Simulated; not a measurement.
## Nudged elastic band, with input and output: C3H5AlF2

System: C3H5AlF2, SMILES [CH3][Al]1[CH2][C]1(F)F.
Method: RKS PBE0/def2-SVP.

It belongs to a series of runs on one base structure; here: band between the two ends. Figures and captions count atoms from 1; the log counts them from 0 in places.

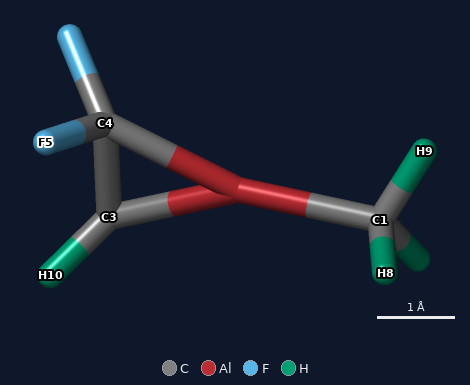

**Figure 1.** The input geometry (stick view, seen at a tilt; atoms are numbered from 1 in the order of the input). Sticks mark near contacts.

Input:
```yaml
crystal:
  periodic: [false, false, false]
  atoms:
    - { symbol: C, position_ang: [-1.201712, -1.285268, 1.470798] }
    - { symbol: Al, position_ang: [-0.190765, -0.154426, 0.255527] }
    - { symbol: C, position_ang: [1.134299, 0.133213, -1.126573] }
    - { symbol: C, position_ang: [0.417626, 1.432576, -0.703822] }
    - { symbol: F, position_ang: [-0.387563, 1.889865, -1.707329] }
    - { symbol: F, position_ang: [1.239605, 2.445467, -0.345159] }
    - { symbol: H, position_ang: [-0.615879, -2.165889, 1.778178] }
    - { symbol: H, position_ang: [-2.108247, -1.65593, 0.962452] }
    - { symbol: H, position_ang: [-1.524205, -0.740898, 2.371379] }
    - { symbol: H, position_ang: [1.137766, -0.080999, -2.205771] }
    - { symbol: H, position_ang: [2.164475, 0.125288, -0.72908] }
basis:
  gaussian: { orbitals: def2-SVP }
hamiltonian:
  xc: pbe0
neb:
  order_check: false
  images: 5
  f_tol: 0.05
  max_iterations: 60
  initial_path: idpp
  optimiser: fire
  climbing: immediate
  final_atoms:
    - { symbol: C, position_ang: [-1.21639644, -1.28431313, 1.46285098] }
    - { symbol: Al, position_ang: [-0.21112607, -0.15588425, 0.24016921] }
    - { symbol: C, position_ang: [1.27971208, 0.19315483, -0.94601633] }
    - { symbol: C, position_ang: [0.28671757, 1.37477496, -0.864426] }
    - { symbol: F, position_ang: [-0.34954808, 1.57087373, -2.05297308] }
    - { symbol: F, position_ang: [0.85267856, 2.55066105, -0.50140819] }
    - { symbol: H, position_ang: [-1.91711363, -1.91671199, 0.89157356] }
    - { symbol: H, position_ang: [-1.80885423, -0.69700368, 2.18065229] }
    - { symbol: H, position_ang: [-0.54876605, -1.9584942, 2.02242385] }
    - { symbol: H, position_ang: [1.46725066, -0.18174752, -1.96340902] }
    - { symbol: H, position_ang: [2.23084561, 0.44768919, -0.44883727] }
```

Run on 2 threads of Intel Xeon @ 2.50GHz (Skylake/Cascade Lake), 16 GiB of memory available, shared host.

Command:
```bash
dft run input.yaml --threads 2 --pin off --max-ram 3072MiB --backend cpu --events-out ev --progress --plain --runs-dir out
```

Log:
```
Engine: dft, x86_64-unknown-linux-gnu
Functional definition: PBE0
  parameter a = 0.25
  parameter kappa = 0.804
  parameter beta = 0.06672455060314922
  exchange = (1 - a)*pbe_x(kappa = kappa, mu = beta*pi^2/3) + a*exact_x
  correlation = pbe_c(beta = beta)
1212 factors; integrals over basis functions are off by at most 3.9e-4 eV
mean field evaluation 1: about -15191.4059 eV, gradient 6.2e1 eV
mean field evaluation 2: about -15188.1460 eV, gradient 6.8e1 eV
mean field evaluation 4: about -15200.7094 eV, gradient 3.6e0 eV
mean field evaluation 8: about -15200.7758 eV, gradient 1.7e-1 eV
mean field evaluation 16: about -15200.7759 eV, gradient 2.2e-5 eV
mean field -15200.77590265 eV, -558.6182109664 hartree, gradient 2.2e-5 eV, S^2 0.000000; 0 other end points of the search recorded, 0 dependent functions left out
the calculation of the forces begins
reference -15200.77593128 eV, -558.6182120186 hartree; 27, 27 occupied and 86, 86 virtual orbitals, 1212 factors
1212 factors; integrals over basis functions are off by at most 4.2e-4 eV
mean field evaluation 32: about -15200.7754 eV, gradient 2.2e-4 eV
mean field -15200.77537028 eV, -558.6181914022 hartree, gradient 2.4e-5 eV, S^2 0.000000; 0 other end points of the search recorded, 0 dependent functions left out
[... from here on the field's lines of each further geometry are left out, up to the last ...]
NEB iter   1: max|band force component| = 2.154e-1 eV/Å  barrier→ = 0.0048 eV  barrier← = 0.0043 eV  CI = image 3  Δτ_max = 0.0037 Å  (196 SCF iters)
NEB iter   2: max|band force component| = 8.651e-2 eV/Å  barrier→ = 0.0038 eV  barrier← = 0.0033 eV  CI = image 3  Δτ_max = 0.0041 Å  (121 SCF iters)
NEB iter   3: max|band force component| = 1.339e-1 eV/Å  barrier→ = 0.0034 eV  barrier← = 0.0029 eV  CI = image 3  Δτ_max = 0.0005 Å  (122 SCF iters)
NEB iter   4: max|band force component| = 1.107e-1 eV/Å  barrier→ = 0.0032 eV  barrier← = 0.0026 eV  CI = image 3  Δτ_max = 0.0009 Å  (102 SCF iters)
NEB iter   5: max|band force component| = 7.102e-2 eV/Å  barrier→ = 0.0029 eV  barrier← = 0.0023 eV  CI = image 3  Δτ_max = 0.0012 Å  (106 SCF iters)
NEB iter   6: max|band force component| = 6.640e-2 eV/Å  barrier→ = 0.0027 eV  barrier← = 0.0022 eV  CI = image 3  Δτ_max = 0.0013 Å  (105 SCF iters)
NEB iter   7: max|band force component| = 9.806e-2 eV/Å  barrier→ = 0.0026 eV  barrier← = 0.0021 eV  CI = image 3  Δτ_max = 0.0014 Å  (105 SCF iters)
NEB iter   8: max|band force component| = 1.092e-1 eV/Å  barrier→ = 0.0024 eV  barrier← = 0.0019 eV  CI = image 3  Δτ_max = 0.0014 Å  (104 SCF iters)
NEB iter   9: max|band force component| = 8.539e-2 eV/Å  barrier→ = 0.0022 eV  barrier← = 0.0016 eV  CI = image 3  Δτ_max = 0.0019 Å  (104 SCF iters)
NEB iter  10: max|band force component| = 4.596e-2 eV/Å  barrier→ = 0.0018 eV  barrier← = 0.0013 eV  CI = image 3  Δτ_max = 0.0309 Å  (109 SCF iters)
NEB iter  11: max|band force component| = 4.565e-2 eV/Å  barrier→ = 0.0016 eV  barrier← = 0.0011 eV  CI = image 4  Δτ_max = 0.0291 Å  (30 SCF iters)
the calculation of the forces begins
reference -15200.77493663 eV, -558.6181754657 hartree; 27, 27 occupied and 86, 86 virtual orbitals, 1212 factors
1212 factors; integrals over basis functions are off by at most 4.1e-4 eV
mean field -15200.77449832 eV, -558.6181593583 hartree, gradient 4.4e-5 eV, S^2 0.000000; 1 other end points of the search recorded, 0 dependent functions left out
the calculation of the forces begins
reference -15200.77452641 eV, -558.6181603907 hartree; 27, 27 occupied and 86, 86 virtual orbitals, 1212 factors
NEB iter  12: max|band force component| = 4.440e-2 eV/Å  barrier→ = 0.0014 eV  barrier← = 0.0009 eV  CI = image 2  Δτ_max = 0.0000 Å  (177 SCF iters)
```

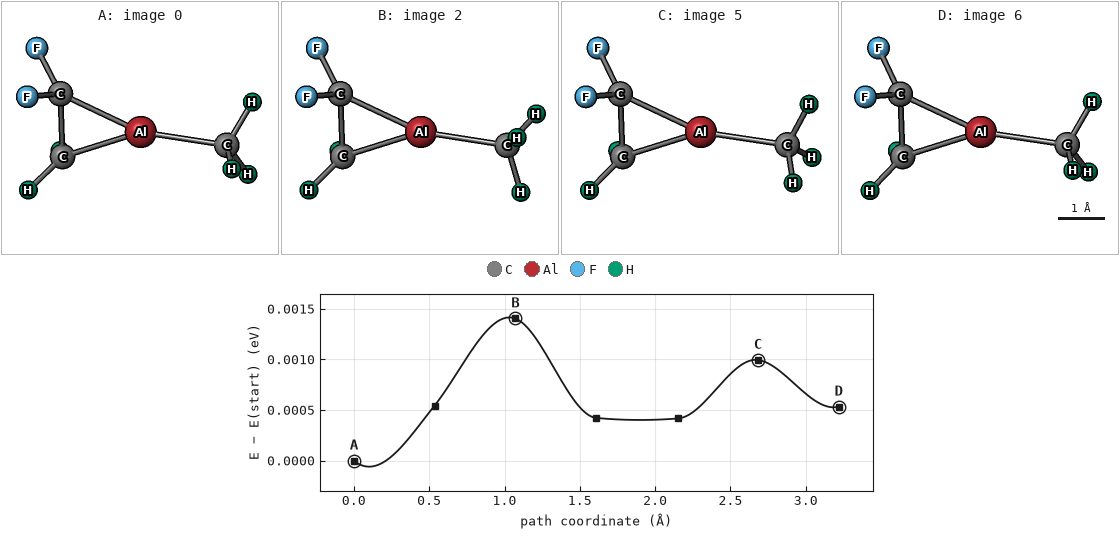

**Figure 2.** Images of the last band (counted from 0; ball-and-stick, seen at a tilt) above the energy along the path; the line is a cubic interpolation that uses the forces. The highest image is number 2, 0.001 eV above the start and 0.001 eV above the end (the climbing image); the end lies 0.001 eV above the start. The path is 3.22 Å long. The band converged in 12 iterations.

```
Total energy: -15200.77452641 eV, -558.6181603907 hartree
Atom 0 at    -1.234392    -1.294096     1.441920 Å, force    -0.018505    -0.028467     0.001671 eV/Å
Atom 1 at    -0.207701    -0.155167     0.241961 Å, force     0.012672     0.001083    -0.021028 eV/Å
Atom 2 at     1.266976     0.178175    -0.970931 Å, force    -0.005709    -0.007709     0.006286 eV/Å
Atom 3 at     0.327847     1.393861    -0.825471 Å, force    -0.006328     0.006053     0.005850 eV/Å
Atom 4 at    -0.351590     1.626817    -1.985637 Å, force    -0.007475    -0.011989     0.022752 eV/Å
Atom 5 at     0.946413     2.546143    -0.476471 Å, force    -0.009513    -0.015584     0.007956 eV/Å
Atom 6 at    -0.880676    -2.336625     1.405059 Å, force     0.003353     0.017301    -0.000007 eV/Å
Atom 7 at    -2.301947    -1.285868     1.164480 Å, force     0.018998     0.015584     0.002976 eV/Å
Atom 8 at    -1.172553    -0.949400     2.487949 Å, force     0.017360     0.027031    -0.043079 eV/Å
Atom 9 at     1.448652    -0.154984    -2.004122 Å, force    -0.003983    -0.001118     0.009582 eV/Å
Atom 10 at     2.224372     0.374142    -0.458136 Å, force    -0.000870    -0.002186     0.007041 eV/Å
Dipole moment:    -0.176400    -0.630209     0.470922 e Å
this run last wrote the band of iteration 12 to [file]; this run last wrote the band within `neb.f_tol` of iteration 11 to [file]
```

The last band as extended XYZ (Å, eV, eV/Å):
```
11
Properties=species:S:1:pos:R:3:forces:R:3 image=0 energy=-15200.77590
C    -1.2017   -1.2853    1.4708   -0.0041   0.0039  -0.0013
Al   -0.1908   -0.1544    0.2555    0.0008   0.0005  -0.0052
C     1.1343    0.1332   -1.1266    0.0065   0.0000   0.0062
C     0.4176    1.4326   -0.7038   -0.0040  -0.0010  -0.0110
F    -0.3876    1.8899   -1.7073    0.0061  -0.0018   0.0089
F     1.2396    2.4455   -0.3452   -0.0006  -0.0028  -0.0016
H    -0.6159   -2.1659    1.7782    0.0016   0.0023   0.0037
H    -2.1082   -1.6559    0.9625    0.0011   0.0036   0.0027
H    -1.5242   -0.7409    2.3714   -0.0012  -0.0096   0.0006
H     1.1378   -0.0810   -2.2058    0.0004   0.0032  -0.0002
H     2.1645    0.1253   -0.7291   -0.0066   0.0017  -0.0027
11
Properties=species:S:1:pos:R:3:forces:R:3 image=1 energy=-15200.77536
C    -1.2163   -1.2906    1.4585   -0.0134  -0.0244   0.0133
Al   -0.1996   -0.1544    0.2489    0.0121   0.0030  -0.0152
C     1.2045    0.1520   -1.0511   -0.0061  -0.0084   0.0038
C     0.3696    1.4173   -0.7647   -0.0076   0.0044   0.0019
F    -0.3782    1.7633   -1.8527   -0.0030  -0.0094   0.0159
F     1.0926    2.5032   -0.4043   -0.0088  -0.0142   0.0064
H    -0.7330   -2.2716    1.5918   -0.0005   0.0200  -0.0052
H    -2.2258   -1.4693    1.0490    0.0222   0.0179   0.0000
H    -1.3479   -0.8283    2.4502    0.0112   0.0119  -0.0335
H     1.2952   -0.1252   -2.1124   -0.0026   0.0013   0.0086
H     2.2042    0.2465   -0.5927   -0.0036  -0.0021   0.0042
11
Properties=species:S:1:pos:R:3:forces:R:3 image=2 energy=-15200.77450
C    -1.2344   -1.2941    1.4419   -0.0185  -0.0285   0.0017
Al   -0.2077   -0.1552    0.2420    0.0127   0.0011  -0.0210
C     1.2670    0.1782   -0.9709   -0.0057  -0.0077   0.0063
C     0.3278    1.3939   -0.8255   -0.0063   0.0061   0.0059
F    -0.3516    1.6268   -1.9856   -0.0075  -0.0120   0.0228
F     0.9464    2.5461   -0.4765   -0.0095  -0.0156   0.0080
H    -0.8807   -2.3366    1.4051    0.0034   0.0173   0.0000
H    -2.3019   -1.2859    1.1645    0.0190   0.0156   0.0030
H    -1.1726   -0.9494    2.4879    0.0174   0.0270  -0.0431
H     1.4487   -0.1550   -2.0041   -0.0040  -0.0011   0.0096
H     2.2244    0.3741   -0.4581   -0.0009  -0.0022   0.0070
11
Properties=species:S:1:pos:R:3:forces:R:3 image=3 energy=-15200.77548
C    -1.2562   -1.2950    1.4170   -0.0033  -0.0011   0.0050
Al   -0.2168   -0.1623    0.2276   -0.0098  -0.0108  -0.0264
C     1.3223    0.2103   -0.8869    0.0137   0.0008  -0.0181
C     0.2922    1.3600   -0.8839   -0.0167   0.0239   0.0404
F    -0.3125    1.4827   -2.1004    0.0105  -0.0118  -0.0077
F     0.7992    2.5709   -0.5544    0.0051  -0.0072  -0.0045
H    -1.0558   -2.3619    1.2327   -0.0026   0.0016   0.0034
H    -2.3368   -1.1139    1.3070    0.0027  -0.0011   0.0005
H    -0.9949   -1.0821    2.4672    0.0054   0.0044   0.0043
H     1.5998   -0.1698   -1.8816    0.0011  -0.0004  -0.0007
H     2.2247    0.5041   -0.3237   -0.0061   0.0015   0.0037
11
Properties=species:S:1:pos:R:3:forces:R:3 image=4 energy=-15200.77549
C    -1.2743   -1.2909    1.4050    0.0015  -0.0031   0.0021
Al   -0.2275   -0.1596    0.2207   -0.0155  -0.0023  -0.0219
C     1.3658    0.2521   -0.8009    0.0120  -0.0098  -0.0119
C     0.2642    1.3241   -0.9486   -0.0068   0.0243   0.0278
F    -0.2462    1.3360   -2.2131    0.0088  -0.0105  -0.0039
F     0.6640    2.5839   -0.6558    0.0027  -0.0055  -0.0034
H    -1.2465   -2.3398    1.0682   -0.0011   0.0014   0.0024
H    -2.3247   -0.9694    1.4678    0.0006  -0.0016   0.0020
H    -0.8518   -1.2650    2.4235    0.0051   0.0030   0.0039
H     1.7377   -0.1708   -1.7464    0.0001   0.0014  -0.0003
H     2.2047    0.6424   -0.1997   -0.0073   0.0027   0.0031
11
Properties=species:S:1:pos:R:3:forces:R:3 image=5 energy=-15200.77491
C    -1.2829   -1.2905    1.4027   -0.0247  -0.0174   0.0071
Al   -0.2289   -0.1610    0.2188    0.0062   0.0099  -0.0143
C     1.4026    0.3029   -0.7207   -0.0035  -0.0101   0.0064
C     0.2438    1.2814   -1.0129   -0.0039   0.0049   0.0070
F    -0.1627    1.1902   -2.3110   -0.0069  -0.0103   0.0124
F     0.5345    2.5807   -0.7651   -0.0031  -0.0145   0.0045
H    -1.4462   -2.2777    0.9370    0.0142   0.0224   0.0015
H    -2.2689   -0.8543    1.6253    0.0164  -0.0005  -0.0025
H    -0.7607   -1.4686    2.3579    0.0124   0.0213  -0.0372
H     1.8620   -0.1511   -1.6120   -0.0032  -0.0001   0.0100
H     2.1728    0.7910   -0.0995   -0.0040  -0.0056   0.0049
11
Properties=species:S:1:pos:R:3:forces:R:3 image=6 energy=-15200.77537
C    -1.2731   -1.2809    1.4166    0.0008  -0.0004   0.0009
Al   -0.2259   -0.1579    0.2245    0.0001  -0.0005   0.0041
C     1.3723    0.2512   -0.7904   -0.0071  -0.0025  -0.0038
C     0.2650    1.3167   -0.9569    0.0072   0.0104   0.0067
F    -0.2174    1.3357   -2.2308   -0.0037  -0.0035  -0.0010
F     0.6557    2.5757   -0.6456   -0.0017  -0.0026  -0.0048
H    -1.8219   -2.0353    0.8275   -0.0011  -0.0009  -0.0013
H    -2.0144   -0.7033    1.9893    0.0000  -0.0003  -0.0005
H    -0.6254   -1.8245    2.1225   -0.0008   0.0004  -0.0007
H     1.7348   -0.1877   -1.7321    0.0056   0.0015  -0.0015
H     2.2156    0.6532   -0.2040    0.0007  -0.0015   0.0019
```

Results in brief:

- outcome: converged
- highest image above the start: 0.001 eV
- highest image above the end: 0.001 eV
- wall time: 3 min (CPU time 5.8 min)
- peak memory: 0.28 GiB

Remarks:

Whether the highest image is a saddle point, and of what order, was not checked.
